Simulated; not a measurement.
**CHGaN (doublet): density, localisation and related maps**

```csv
atom,x (Å),y (Å),z (Å)
C,-0.3188,-0.3457,0.0810
N,-1.1208,0.4214,-0.2406
Ga,1.1669,-1.5659,0.4835
H,0.9373,-2.6489,1.6135
```

Geometry: PBE0-D4/def2-TZVP.

Method: UKS PBE0-D4/def2-TZVPP.

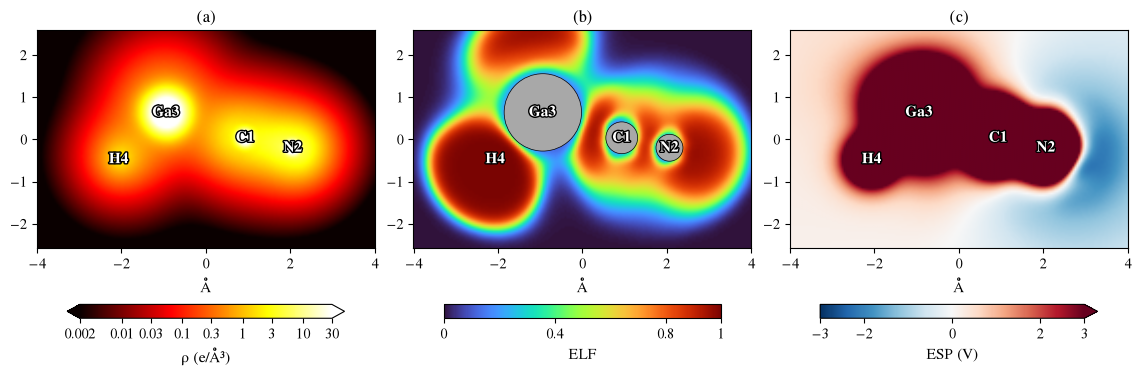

Figure 1. (a) total electron density; (b) ELF; (c) electrostatic potential on the molecular plane. Grey discs cover the atomic cores in the ELF map.

> What does the map show?

- The section cuts through C, N, Ga and H sites.
- C–N (1.16 Å): ρ at the midpoint is about 3.7 e/Å³; the ELF peaks at about 0.85 between the atoms; a multiple bond.
- C–Ga (1.96 Å): ρ is about 0.74 e/Å³ halfway; the ELF peaks at about 0.95 in the valence shell of C, 0.7 Å from its nucleus, and is about 0.45 at the midpoint.
- Ga–H (1.58 Å): the density is about 0.96 e/Å³ at the midpoint; the ELF climbs to about 1 towards the hydrogen.
- The ELF also peaks beside N2, away from the bonds: non-bonding electrons, paired or unpaired.
- In this plane, outside the dense part of the molecule, the potential is most negative (−2.2 V) near N2.

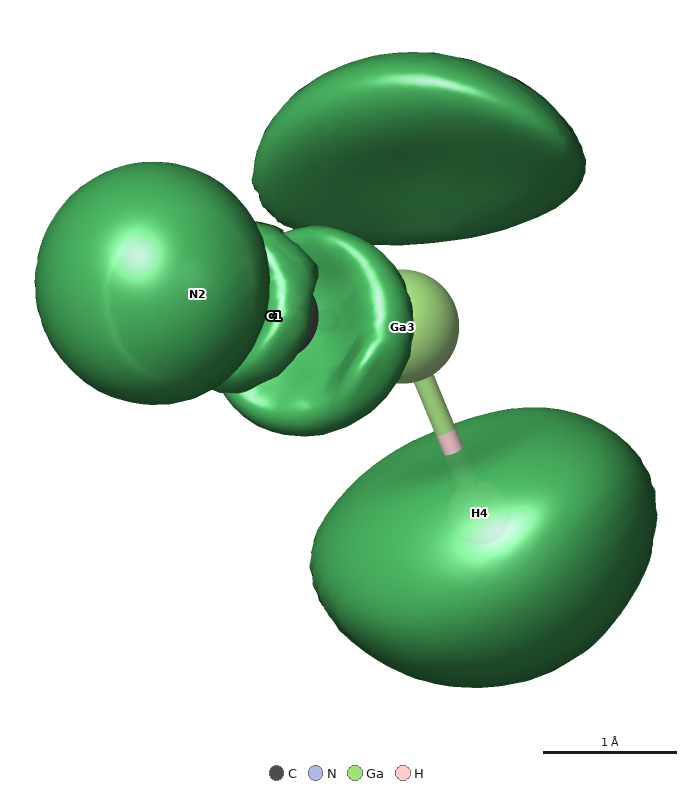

Figure 2. Isosurface of the ELF at 0.8 (green), seen at an oblique angle. Only the valence region is drawn (cores and ρ < 0.01 e/Å³ removed).

> Describe the localisation domains.

At this value the surface marks out one region between bonded C–N atoms (shared pairs), one region around a hydrogen nucleus, one lobe of the valence shell of C pointing towards Ga (polar bonds), one lobe on Ga, pointing away from the bonds (non-bonding electrons) and one lobe on N, pointing away from the bonds (non-bonding electrons).

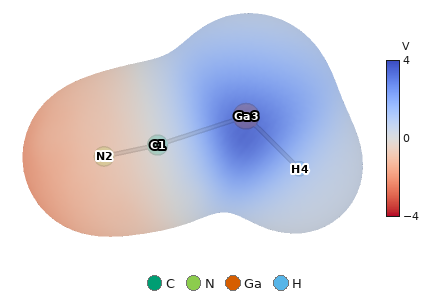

Figure 3. The molecular electrostatic potential painted on the density surface at 0.002 e/bohr³, seen at a tilt; the colour scale runs from red (negative) to blue (positive).

> Which sites attract a positive test charge, and which a negative one?

A positive charge is drawn to the negative regions and a negative charge to the positive ones. The most negative region (about −1.8 V, or −42 kcal/mol for a unit charge) lies over N2, the most positive (about +3.4 V, or +78 kcal/mol for a unit charge) over Ga3. N2 is a likely acceptor of a hydrogen bond.

The PBE0-D4/def2-TZVPP run behind this (4 atoms in its input) took 2 s of wall time on 2 threads of Arm Neoverse V2. The command was `dft run in.yaml --threads 2 --pin off --events-out ev --progress --plain --max-ram 4352MiB`. The host was shared, so the time is rough. The program was a development build.
